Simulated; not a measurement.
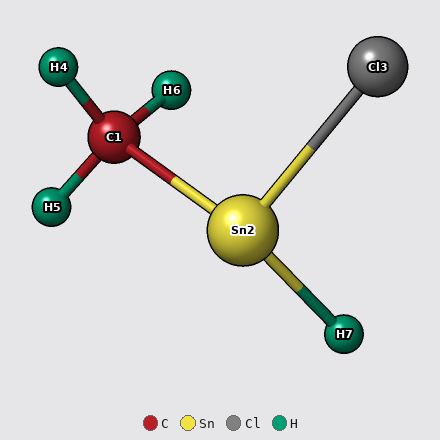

The system is CH₄ClSn, SMILES [CH3][SnH][Cl], spin multiplicity 2; the picture shows the reference structure. 
- Coordinates scanned: (1) umbrella angle at Sn2 (between each of its bonds and their common axis; 90 is planar); (2) change of the bonds Sn2–C1, Sn2–Cl3, Sn2–H7, all alike.
- Nothing is relaxed (all other coordinates rigid).
- The scan uses a 13 × 13 grid.
- Points are written as (first, second).
- Energies: eV, counted from the lowest grid point.
- Energies and slopes of some neighbouring points disagree (a jump in structure or state, or too coarse a mesh).
- Theory: UKS PBE0-D4/def2-TZVP.

Its coordinates:

```yaml
atoms:
  - { symbol: C, position_ang: [-0.5966, 0.5720, -0.4963] }
  - { symbol: Sn, position_ang: [0.4921, -0.4047, 1.0849] }
  - { symbol: Cl, position_ang: [2.7421, -0.2784, 0.4013] }
  - { symbol: H, position_ang: [-0.2956, 1.6165, -0.5528] }
  - { symbol: H, position_ang: [-1.6674, 0.5001, -0.3068] }
  - { symbol: H, position_ang: [-0.3446, 0.0625, -1.4278] }
  - { symbol: H, position_ang: [0.1673, -2.1045, 1.1449] }
```

Range: umbrella angle at Sn2 (between each of its bonds and their common axis; 90 is planar) from 56.0 to 124.0°; change of the bonds Sn2–C1, Sn2–Cl3, Sn2–H7, all alike from −0.229 to 0.354 Å.

### What will the energy surface look like?

The lowest grid point is at (112.7°, 0.014 Å). Some other grid points that lie below all their computed neighbours, which need not make them true minima: (67.3°, 0.014 Å) (0.023 eV higher). The highest grid point, (56.0°, −0.229 Å), lies 2.26 eV above the lowest.

```
second ↓, first →  56.0  61.7  67.3  73.0  78.7  84.3  90.0  95.7  101.3  107.0  112.7  118.3  124.0
            0.354  1.62  1.45  1.40  1.47  1.64  1.89  2.11  1.91   1.65   1.47   1.40   1.44   1.59
            0.305  1.35  1.17  1.12  1.18  1.37  1.66  1.93  1.67   1.38   1.19   1.11   1.15   1.32
            0.257  1.11  0.91  0.85  0.92  1.12  1.43  1.79  1.45   1.13   0.92   0.84   0.89   1.08
            0.208  0.89  0.67  0.60  0.67  0.88  1.22  1.67  1.23   0.89   0.67   0.59   0.65   0.85
            0.159  0.70  0.46  0.38  0.45  0.67  1.01  1.41  1.03   0.68   0.45   0.37   0.43   0.66
            0.111  0.56  0.30  0.21  0.27  0.49  0.84  1.16  0.85   0.50   0.27   0.19   0.27   0.51
            0.062  0.48  0.19  0.08  0.14  0.36  0.69  0.97  0.71   0.36   0.13   0.06   0.15   0.42
            0.014  0.46  0.14  0.02  0.07  0.28  0.60  0.84  0.61   0.29   0.07   0.00   0.10   0.40
           −0.035  0.54  0.19  0.05  0.09  0.29  0.59  0.79  0.60   0.29   0.08   0.02   0.14   0.47
           −0.083  0.73  0.34  0.18  0.21  0.39  0.67  0.84  0.67   0.39   0.19   0.15   0.29   0.65
           −0.132  1.06  0.63  0.45  0.45  0.62  0.87  1.02  0.87   0.62   0.43   0.41   0.57   0.96
           −0.180  1.55  1.08  0.87  0.85  1.00  1.23  1.35  1.22   0.99   0.83   0.82   1.01   1.44
           −0.229  2.26  1.74  1.49  1.45  1.58  1.78  1.89  1.77   1.56   1.42   1.44   1.65   2.13
```

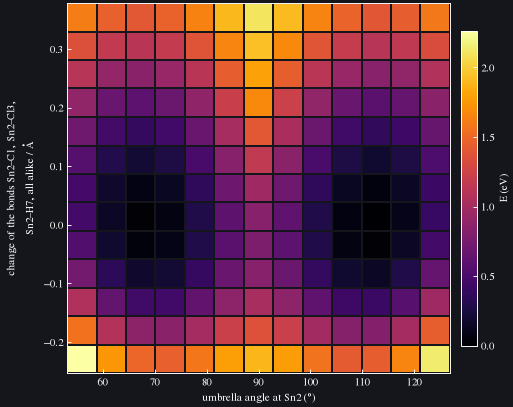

Drawn: one coloured cell a grid point.

Each point was launched as `dft run input.yaml --threads 1 --pin off --max-ram 2560MiB --backend cpu --events-out ev --progress --plain --runs-dir out`. The whole map (169 points run) took 29 min on 1 thread of Arm Neoverse V2, with other jobs on the host.
